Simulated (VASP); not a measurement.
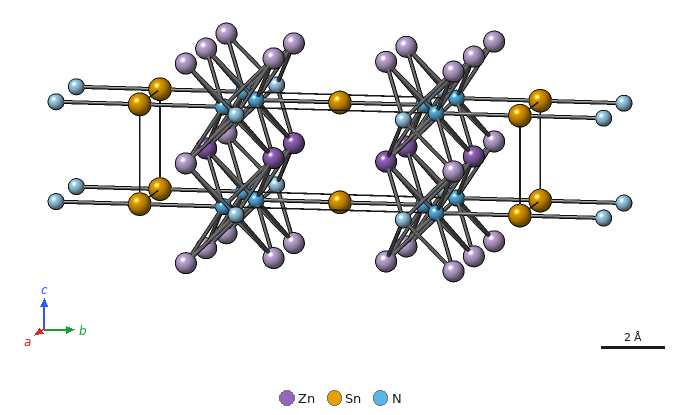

*The structure as given in the input (ball-and-stick view of the cell 2 times as large as that of the calculation, set on its symmetry axes, seen slightly off an axis; neighbours outside the cell are drawn fainter).*

# Geometry relaxation of Zn2SnN2 (part 1 of 5)

Zn2SnN2 (5 atoms in the cell), computed with Kohn-Sham DFT of a periodic cell, PBE, VASP PAW PBE potentials, recommended, no spin polarisation (VASP 6.6.1).

The structure was made by swapping elements on the sites of another compound; it need not be a known phase. The run did not end well.

**INCAR**
```
SYSTEM = Zn2SnN2
PREC = Normal ; ENCUT = 520
EDIFF = 1E-4 ; ISMEAR = 0
SIGMA = 0.15 ; LREAL = .False.
LASPH = .True. ; NELM = 60
ALGO = Fast ; ISIF = 3
LWAVE = .False. ; LCHARG = .False.
GGA = PE ; IBRION = 2
NSW = 24 ; EDIFFG = -0.08
```

**KPOINTS**
```
regular mesh
0
Gamma
  4 4 4
  0 0 0
```

**POSCAR**
```
Zn2SnN2
1.0
    1.6546631600     -6.2529620000      0.0000000000
    1.6546631600      6.2529620000      0.0000000000
    0.0000000000      0.0000000000      3.2549821700
Zn Sn N
2 1 2
Direct
    0.6480000000      0.3520000000      0.5000000000
    0.3520000000      0.6480000000      0.5000000000
    0.0000000000      0.0000000000      0.0000000000
    0.7799999900      0.2200000100      0.0000000000
    0.2200000100      0.7799999900      0.0000000000
```

Run on 1 thread of Intel Xeon (Granite Rapids), 176 GiB of memory available, shared host.

Launch command:
```bash
cat potpaw_PBE.64/Zn/POTCAR potpaw_PBE.64/Sn_d/POTCAR potpaw_PBE.64/N/POTCAR > POTCAR
mpirun -np 1 vasp_std > vasp.out
```

**OSZICAR**
```
N       E                     dE             d eps       ncg     rms          rms(c)
DAV:   1     0.407977219537E+03    0.40798E+03   -0.23775E+04  1184   0.264E+03
DAV:   2     0.371732061592E+02   -0.37080E+03   -0.35983E+03  1176   0.539E+02
DAV:   3    -0.153144134911E+02   -0.52488E+02   -0.49432E+02  1388   0.180E+02
DAV:   4    -0.188019173015E+02   -0.34875E+01   -0.33974E+01  1368   0.427E+01
DAV:   5    -0.189221709328E+02   -0.12025E+00   -0.11975E+00  1508   0.779E+00    0.983E+00
RMM:   6    -0.177225487568E+02    0.11996E+01   -0.11494E+01  1307   0.186E+01    0.830E+00
RMM:   7    -0.166565501818E+02    0.10660E+01   -0.14531E+00  1234   0.986E+00    0.350E+00
RMM:   8    -0.166372585862E+02    0.19292E-01   -0.38911E-01  1276   0.297E+00    0.147E+00
RMM:   9    -0.166285413452E+02    0.87172E-02   -0.11547E-01  1365   0.179E+00    0.515E-01
RMM:  10    -0.166259150620E+02    0.26263E-02   -0.22688E-02  1367   0.827E-01    0.132E-01
RMM:  11    -0.166263711963E+02   -0.45613E-03   -0.88779E-03  1258   0.416E-01    0.576E-02
RMM:  12    -0.166266809606E+02   -0.30976E-03   -0.38135E-03  1120   0.237E-01    0.383E-02
RMM:  13    -0.166268110147E+02   -0.13005E-03   -0.15916E-03   804   0.124E-01    0.131E-02
RMM:  14    -0.166268829916E+02   -0.71977E-04   -0.80122E-04   703   0.715E-02
   1 F= -.16626883E+02 E0= -.16606416E+02  d E =-.166269E+02
       N       E                     dE             d eps       ncg     rms          rms(c)
DAV:   1    -0.206105531468E+02   -0.39837E+01   -0.93555E+01  1296   0.149E+02    0.140E+01
RMM:   2    -0.176373659461E+02    0.29732E+01   -0.11989E+01  1248   0.396E+01    0.560E+00
RMM:   3    -0.171451988246E+02    0.49217E+00   -0.11724E+00  1279   0.110E+01    0.349E+00
RMM:   4    -0.169695804999E+02    0.17562E+00   -0.48997E-01  1363   0.534E+00    0.153E+00
RMM:   5    -0.169210283787E+02    0.48552E-01   -0.10972E-01  1414   0.269E+00    0.444E-01
RMM:   6    -0.169192732388E+02    0.17551E-02   -0.31450E-02  1397   0.171E+00    0.115E-01
RMM:   7    -0.169199689981E+02   -0.69576E-03   -0.94185E-03  1495   0.765E-01    0.894E-02
RMM:   8    -0.169200053223E+02   -0.36324E-04   -0.18641E-03  1290   0.403E-01    0.235E-02
RMM:   9    -0.169200542336E+02   -0.48911E-04   -0.62476E-04   896   0.164E-01
   2 F= -.16920054E+02 E0= -.16904078E+02  d E =-.293171E+00
       N       E                     dE             d eps       ncg     rms          rms(c)
DAV:   1    -0.169968134246E+02   -0.76808E-01   -0.16267E+00  1416   0.179E+01    0.190E+00
RMM:   2    -0.169405426268E+02    0.56271E-01   -0.24191E-01  1238   0.530E+00    0.739E-01
RMM:   3    -0.169319262909E+02    0.86163E-02   -0.21839E-02  1292   0.131E+00    0.478E-01
RMM:   4    -0.169280865753E+02    0.38397E-02   -0.88567E-03  1375   0.684E-01    0.184E-01
RMM:   5    -0.169273673308E+02    0.71924E-03   -0.19113E-03  1434   0.345E-01    0.522E-02
RMM:   6    -0.169273348415E+02    0.32489E-04   -0.61112E-04  1114   0.220E-01
   3 F= -.16927335E+02 E0= -.16911062E+02  d E =-.300452E+00
       N       E                     dE             d eps       ncg     rms          rms(c)
DAV:   1    -0.175913175499E+02   -0.66395E+00   -0.43548E+01  1192   0.519E+01    0.504E+00
RMM:   2    -0.172648328684E+02    0.32648E+00   -0.14199E+00  1257   0.108E+01    0.295E+00
RMM:   3    -0.171231884252E+02    0.14164E+00   -0.35352E-01  1259   0.496E+00    0.102E+00
RMM:   4    -0.171098715965E+02    0.13317E-01   -0.11691E-01  1272   0.287E+00    0.278E-01
RMM:   5    -0.171102069316E+02   -0.33534E-03   -0.22518E-02  1357   0.128E+00    0.186E-01
RMM:   6    -0.171101035558E+02    0.10338E-03   -0.67618E-03  1453   0.609E-01    0.601E-02
RMM:   7    -0.171102114588E+02   -0.10790E-03   -0.16077E-03  1392   0.280E-01    0.319E-02
RMM:   8    -0.171102409819E+02   -0.29523E-04   -0.43054E-04   833   0.141E-01
   4 F= -.17110241E+02 E0= -.17093030E+02  d E =-.182906E+00
       N       E                     dE             d eps       ncg     rms          rms(c)
DAV:   1    -0.182617634948E+02   -0.11516E+01   -0.90543E+01  1224   0.755E+01    0.753E+00
RMM:   2    -0.175595246971E+02    0.70224E+00   -0.34293E+00  1247   0.166E+01    0.453E+00
RMM:   3    -0.172633301802E+02    0.29619E+00   -0.81257E-01  1258   0.770E+00    0.160E+00
RMM:   4    -0.172271157952E+02    0.36214E-01   -0.27779E-01  1264   0.443E+00    0.409E-01
RMM:   5    -0.172289093084E+02   -0.17935E-02   -0.56359E-02  1364   0.204E+00    0.283E-01
RMM:   6    -0.172291787960E+02   -0.26949E-03   -0.15985E-02  1484   0.923E-01    0.971E-02
RMM:   7    -0.172294470298E+02   -0.26823E-03   -0.38313E-03  1520   0.439E-01    0.449E-02
RMM:   8    -0.172295382730E+02   -0.91243E-04   -0.11729E-03  1098   0.210E-01    0.204E-02
RMM:   9    -0.172295580446E+02   -0.19772E-04   -0.31844E-04   719   0.119E-01
   5 F= -.17229558E+02 E0= -.17214623E+02  d E =-.302223E+00
       N       E                     dE             d eps       ncg     rms          rms(c)
DAV:   1    -0.181818536526E+02   -0.95232E+00   -0.46188E+01  1276   0.597E+01    0.663E+00
RMM:   2    -0.176118085828E+02    0.57005E+00   -0.18351E+00  1272   0.153E+01    0.344E+00
RMM:   3    -0.173899342705E+02    0.22187E+00   -0.28096E-01  1273   0.443E+00    0.163E+00
RMM:   4    -0.173392667076E+02    0.50668E-01   -0.13887E-01  1282   0.258E+00    0.344E-01
RMM:   5    -0.173396654713E+02   -0.39876E-03   -0.24634E-02  1367   0.144E+00    0.151E-01
RMM:   6    -0.173401641022E+02   -0.49863E-03   -0.81437E-03  1344   0.736E-01    0.120E-01
RMM:   7    -0.173401465769E+02    0.17525E-04   -0.22120E-03  1232   0.404E-01    0.317E-02
RMM:   8    -0.173402088469E+02   -0.62270E-04   -0.76608E-04   931   0.158E-01
   6 F= -.17340209E+02 E0= -.17326414E+02  d E =-.110651E+00
       N       E                     dE             d eps       ncg     rms          rms(c)
DAV:   1    -0.187900138435E+02   -0.14499E+01   -0.73349E+01  1200   0.732E+01    0.836E+00
RMM:   2    -0.179799038804E+02    0.81011E+00   -0.32916E+00  1293   0.190E+01    0.460E+00
RMM:   3    -0.176534987531E+02    0.32641E+00   -0.41849E-01  1266   0.544E+00    0.297E+00
RMM:   4    -0.174545350516E+02    0.19896E+00   -0.26984E-01  1289   0.339E+00    0.548E-01
RMM:   5    -0.174542528205E+02    0.28223E-03   -0.51517E-02  1470   0.165E+00    0.230E-01
RMM:   6    -0.174547417728E+02   -0.48895E-03   -0.12842E-02  1456   0.802E-01    0.870E-02
RMM:   7    -0.174548936371E+02   -0.15186E-03   -0.29508E-03  1362   0.426E-01    0.401E-02
RMM:   8    -0.174549538121E+02   -0.60175E-04   -0.74223E-04   968   0.167E-01
   7 F= -.17454954E+02 E0= -.17434516E+02  d E =-.225396E+00
       N       E                     dE             d eps       ncg     rms          rms(c)
DAV:   1    -0.222171525284E+02   -0.47623E+01   -0.28703E+02  1184   0.151E+02    0.159E+01
RMM:   2    -0.190163980271E+02    0.32008E+01   -0.11411E+01  1268   0.388E+01    0.809E+00
RMM:   3    -0.177462973829E+02    0.12701E+01   -0.21840E+00  1257   0.112E+01    0.379E+00
RMM:   4    -0.174923354458E+02    0.25396E+00   -0.88879E-01  1255   0.709E+00    0.972E-01
RMM:   5    -0.174973691084E+02   -0.50337E-02   -0.17510E-01  1351   0.355E+00    0.383E-01
RMM:   6    -0.174987828508E+02   -0.14137E-02   -0.38992E-02  1356   0.139E+00    0.170E-01
RMM:   7    -0.174993255668E+02   -0.54272E-03   -0.94949E-03  1479   0.733E-01    0.807E-02
RMM:   8    -0.174994696277E+02   -0.14406E-03   -0.20483E-03  1337   0.295E-01    0.382E-02
RMM:   9    -0.174994979417E+02   -0.28314E-04   -0.45963E-04   828   0.148E-01
   8 F= -.17499498E+02 E0= -.17485573E+02  d E =-.269940E+00
       N       E                     dE             d eps       ncg     rms          rms(c)
DAV:   1    -0.191161030896E+02   -0.16166E+01   -0.10119E+02  1180   0.753E+01    0.869E+00
RMM:   2    -0.181324196702E+02    0.98368E+00   -0.27954E+00  1263   0.154E+01    0.523E+00
RMM:   3    -0.176049166096E+02    0.52750E+00   -0.76484E-01  1258   0.645E+00    0.154E+00
RMM:   4    -0.175712051670E+02    0.33711E-01   -0.29364E-01  1297   0.389E+00    0.530E-01
RMM:   5    -0.175702095226E+02    0.99564E-03   -0.41172E-02  1386   0.156E+00    0.286E-01
RMM:   6    -0.175700468500E+02    0.16267E-03   -0.14357E-02  1287   0.994E-01    0.129E-01
RMM:   7    -0.175701423447E+02   -0.95495E-04   -0.39031E-03  1349   0.441E-01    0.481E-02
RMM:   8    -0.175701907569E+02   -0.48412E-04   -0.83713E-04  1083   0.176E-01
   9 F= -.17570191E+02 E0= -.17555675E+02  d E =-.340633E+00
       N       E                     dE             d eps       ncg     rms          rms(c)
DAV:   1    -0.180314300395E+02   -0.46129E+00   -0.25288E+01  1184   0.391E+01    0.475E+00
RMM:   2    -0.177389671836E+02    0.29246E+00   -0.90612E-01  1269   0.993E+00    0.250E+00
RMM:   3    -0.176245002161E+02    0.11447E+00   -0.15739E-01  1256   0.327E+00    0.139E+00
RMM:   4    -0.175874458012E+02    0.37054E-01   -0.93773E-02  1262   0.196E+00    0.207E-01
RMM:   5    -0.175881977248E+02   -0.75192E-03   -0.17848E-02  1357   0.111E+00    0.132E-01
RMM:   6    -0.175882748881E+02   -0.77163E-04   -0.38286E-03  1326   0.451E-01    0.596E-02
RMM:   7    -0.175883234449E+02   -0.48557E-04   -0.85320E-04  1148   0.197E-01
  10 F= -.17588323E+02 E0= -.17574791E+02  d E =-.358765E+00
       N       E                     dE             d eps       ncg     rms          rms(c)
DAV:   1    -0.179299157197E+02   -0.34164E+00   -0.86394E+00  1280   0.318E+01    0.384E+00
RMM:   2    -0.177090318389E+02    0.22088E+00   -0.86481E-01  1267   0.100E+01    0.182E+00
RMM:   3    -0.176596305128E+02    0.49401E-01   -0.10740E-01  1260   0.288E+00    0.994E-01
RMM:   4    -0.176398058702E+02    0.19825E-01   -0.66408E-02  1283   0.187E+00    0.258E-01
RMM:   5    -0.176396379585E+02    0.16791E-03   -0.14913E-02  1309   0.124E+00    0.124E-01
RMM:   6    -0.176397717891E+02   -0.13383E-03   -0.38788E-03  1406   0.461E-01    0.551E-02
RMM:   7    -0.176397992524E+02   -0.27463E-04   -0.85952E-04  1117   0.210E-01
  11 F= -.17639799E+02 E0= -.17626260E+02  d E =-.514758E-01
       N       E                     dE             d eps       ncg     rms          rms(c)
DAV:   1    -0.180799309771E+02   -0.44016E+00   -0.12745E+01  1240   0.381E+01    0.458E+00
RMM:   2    -0.177586142797E+02    0.32132E+00   -0.12242E+00  1267   0.119E+01    0.219E+00
RMM:   3    -0.176856720074E+02    0.72942E-01   -0.15904E-01  1267   0.345E+00    0.118E+00
RMM:   4    -0.176575811194E+02    0.28091E-01   -0.98308E-02  1280   0.228E+00    0.321E-01
RMM:   5    -0.176571028744E+02    0.47824E-03   -0.20704E-02  1297   0.148E+00    0.142E-01
RMM:   6    -0.176573352865E+02   -0.23241E-03   -0.56315E-03  1410   0.552E-01    0.597E-02
RMM:   7    -0.176573937380E+02   -0.58452E-04   -0.11313E-03  1188   0.232E-01    0.328E-02
RMM:   8    -0.176574112708E+02   -0.17533E-04   -0.23436E-04   748   0.126E-01
  12 F= -.17657411E+02 E0= -.17642556E+02  d E =-.690878E-01
       N       E                     dE             d eps       ncg     rms          rms(c)
DAV:   1    -0.177670875382E+02   -0.10969E+00   -0.14032E+00  1392   0.129E+01    0.137E+00
RMM:   2    -0.177403689079E+02    0.26719E-01   -0.12375E-01  1237   0.368E+00    0.870E-01
RMM:   3    -0.177316339670E+02    0.87349E-02   -0.19707E-02  1264   0.121E+00    0.355E-01
RMM:   4    -0.177293976300E+02    0.22363E-02   -0.92678E-03  1269   0.792E-01    0.889E-02
RMM:   5    -0.177294427934E+02   -0.45163E-04   -0.19373E-03  1347   0.418E-01    0.398E-02
RMM:   6    -0.177294626468E+02   -0.19853E-04   -0.54386E-04   963   0.197E-01
  13 F= -.17729463E+02 E0= -.17714807E+02  d E =-.720514E-01
       N       E                     dE             d eps       ncg     rms          rms(c)
DAV:   1    -0.179603824531E+02   -0.23094E+00   -0.50342E+00  1348   0.245E+01    0.255E+00
RMM:   2    -0.178663780510E+02    0.94004E-01   -0.42666E-01  1235   0.689E+00    0.160E+00
RMM:   3    -0.178347856863E+02    0.31592E-01   -0.68408E-02  1260   0.222E+00    0.636E-01
RMM:   4    -0.178277726626E+02    0.70130E-02   -0.31101E-02  1273   0.144E+00    0.169E-01
RMM:   5    -0.178278794627E+02   -0.10680E-03   -0.62979E-03  1340   0.755E-01    0.680E-02
RMM:   6    -0.178279457421E+02   -0.66279E-04   -0.17432E-03  1334   0.340E-01    0.358E-02
RMM:   7    -0.178279713574E+02   -0.25615E-04   -0.45034E-04   898   0.182E-01
  14 F= -.17827971E+02 E0= -.17813620E+02  d E =-.170560E+00
       N       E                     dE             d eps       ncg     rms          rms(c)
DAV:   1    -0.184023611207E+02   -0.57442E+00   -0.19588E+01  1352   0.483E+01    0.489E+00
RMM:   2    -0.180474897711E+02    0.35487E+00   -0.15498E+00  1236   0.133E+01    0.299E+00
RMM:   3    -0.179233708848E+02    0.12412E+00   -0.25285E-01  1265   0.416E+00    0.114E+00
RMM:   4    -0.179011437280E+02    0.22227E-01   -0.10263E-01  1266   0.263E+00    0.317E-01
RMM:   5    -0.179013777062E+02   -0.23398E-03   -0.23592E-02  1322   0.155E+00    0.135E-01
RMM:   6    -0.179016468063E+02   -0.26910E-03   -0.69476E-03  1392   0.687E-01    0.535E-02
RMM:   7    -0.179017617097E+02   -0.11490E-03   -0.15448E-03  1346   0.296E-01    0.317E-02
RMM:   8    -0.179017758220E+02   -0.14112E-04   -0.28779E-04   768   0.137E-01
  15 F= -.17901776E+02 E0= -.17888839E+02  d E =-.244365E+00
       N       E                     dE             d eps       ncg     rms          rms(c)
DAV:   1    -0.181464186150E+02   -0.24466E+00   -0.48159E+00  1360   0.243E+01    0.291E+00
RMM:   2    -0.180142278969E+02    0.13219E+00   -0.56547E-01  1229   0.765E+00    0.132E+00
RMM:   3    -0.179889665268E+02    0.25261E-01   -0.63910E-02  1274   0.236E+00    0.703E-01
RMM:   4    -0.179797656406E+02    0.92009E-02   -0.28014E-02  1260   0.132E+00    0.177E-01
RMM:   5    -0.179800166691E+02   -0.25103E-03   -0.82683E-03  1375   0.780E-01    0.794E-02
RMM:   6    -0.179800513364E+02   -0.34667E-04   -0.15581E-03  1283   0.296E-01    0.381E-02
RMM:   7    -0.179800612341E+02   -0.98976E-05   -0.32785E-04   893   0.141E-01
  16 F= -.17980061E+02 E0= -.17968229E+02  d E =-.782854E-01
       N       E                     dE             d eps       ncg     rms          rms(c)
DAV:   1    -0.193644626332E+02   -0.13844E+01   -0.34762E+01  1356   0.643E+01    0.807E+00
RMM:   2    -0.183671647755E+02    0.99730E+00   -0.46419E+00  1227   0.214E+01    0.360E+00
RMM:   3    -0.181828161316E+02    0.18435E+00   -0.55927E-01  1275   0.735E+00    0.195E+00
RMM:   4    -0.181147713388E+02    0.68045E-01   -0.21367E-01  1257   0.364E+00    0.496E-01
RMM:   5    -0.181162269014E+02   -0.14556E-02   -0.68134E-02  1401   0.217E+00    0.220E-01
RMM:   6    -0.181165285557E+02   -0.30165E-03   -0.11448E-02  1407   0.805E-01    0.107E-01
RMM:   7    -0.181166603870E+02   -0.13183E-03   -0.23534E-03  1472   0.398E-01    0.444E-02
RMM:   8    -0.181166738561E+02   -0.13469E-04   -0.61441E-04  1003   0.203E-01
  17 F= -.18116674E+02 E0= -.18106492E+02  d E =-.214898E+00
       N       E                     dE             d eps       ncg     rms          rms(c)
DAV:   1    -0.236498043901E+02   -0.55331E+01   -0.14649E+02  1376   0.130E+02    0.174E+01
RMM:   2    -0.191256518565E+02    0.45242E+01   -0.24333E+01  1244   0.488E+01    0.771E+00
RMM:   3    -0.183636912215E+02    0.76196E+00   -0.41451E+00  1259   0.200E+01    0.431E+00
RMM:   4    -0.180726144539E+02    0.29108E+00   -0.89403E-01  1291   0.724E+00    0.135E+00
RMM:   5    -0.180613289558E+02    0.11285E-01   -0.25802E-01  1375   0.417E+00    0.474E-01
RMM:   6    -0.180651808241E+02   -0.38519E-02   -0.58270E-02  1487   0.187E+00    0.235E-01
RMM:   7    -0.180653792122E+02   -0.19839E-03   -0.11940E-02  1433   0.953E-01    0.835E-02
RMM:   8    -0.180656532974E+02   -0.27409E-03   -0.29628E-03  1410   0.367E-01    0.405E-02
RMM:   9    -0.180656664223E+02   -0.13125E-04   -0.67851E-04  1148   0.195E-01
  18 F= -.18065666E+02 E0= -.18058448E+02  d E =-.163891E+00
       N       E                     dE             d eps       ncg     rms          rms(c)
DAV:   1    -0.203110604118E+02   -0.22454E+01   -0.62878E+01  1424   0.103E+02    0.107E+01
RMM:   2    -0.185456608471E+02    0.17654E+01   -0.71685E+00  1207   0.301E+01    0.464E+00
RMM:   3    -0.182330338775E+02    0.31263E+00   -0.97418E-01  1288   0.802E+00    0.218E+00
RMM:   4    -0.181399425077E+02    0.93091E-01   -0.23802E-01  1322   0.405E+00    0.681E-01
RMM:   5    -0.181401610446E+02   -0.21854E-03   -0.79251E-02  1426   0.231E+00    0.247E-01
RMM:   6    -0.181406583544E+02   -0.49731E-03   -0.14979E-02  1561   0.905E-01    0.130E-01
RMM:   7    -0.181407297149E+02   -0.71361E-04   -0.21623E-03  1381   0.450E-01    0.515E-02
RMM:   8    -0.181407446879E+02   -0.14973E-04   -0.95364E-04  1162   0.273E-01
  19 F= -.18140745E+02 E0= -.18129868E+02  d E =-.238969E+00
       N       E                     dE             d eps       ncg     rms          rms(c)
DAV:   1    -0.183593421526E+02   -0.21861E+00   -0.20455E+01  1176   0.336E+01    0.252E+00
RMM:   2    -0.182926800948E+02    0.66662E-01   -0.55173E-01  1241   0.678E+00    0.132E+00
RMM:   3    -0.182744097680E+02    0.18270E-01   -0.91205E-02  1302   0.267E+00    0.635E-01
```

The PBE cell relaxation behind this (5 atoms in its input) lasted 3 min of wall time on one MPI rank of Intel Xeon 6975P-C (Granite Rapids). The machine was shared, so the time is rough.
